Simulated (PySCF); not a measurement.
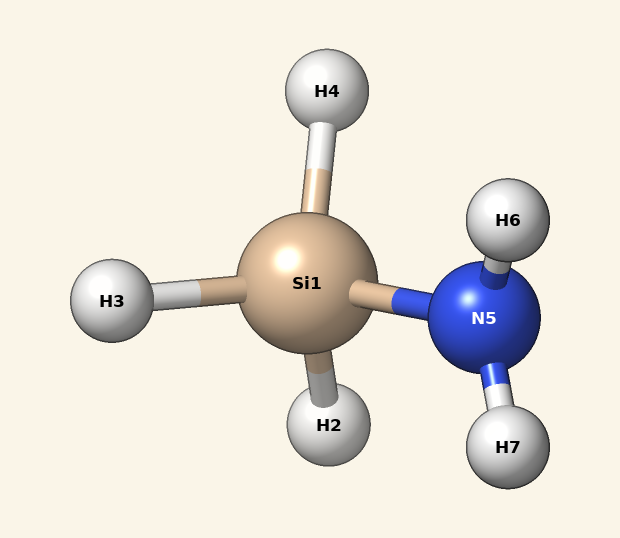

The atoms are numbered. Computed geometry: PBE0-D4/def2-TZVP optimisation. No frequency run is at hand to confirm it as a minimum.

List the bonds and their lengths.

```
  bond  length (Å)
Si1–H2       1.486
Si1–H3       1.494
Si1–H4       1.486
Si1–N5       1.720
 N5–H6       1.007
 N5–H7       1.008
```

The PBE0-D4/def2-TZVP relaxation behind this (7 atoms in its input) took 8.3 s (wall time) on 4 threads of Arm Neoverse V2. The host was shared with other jobs.
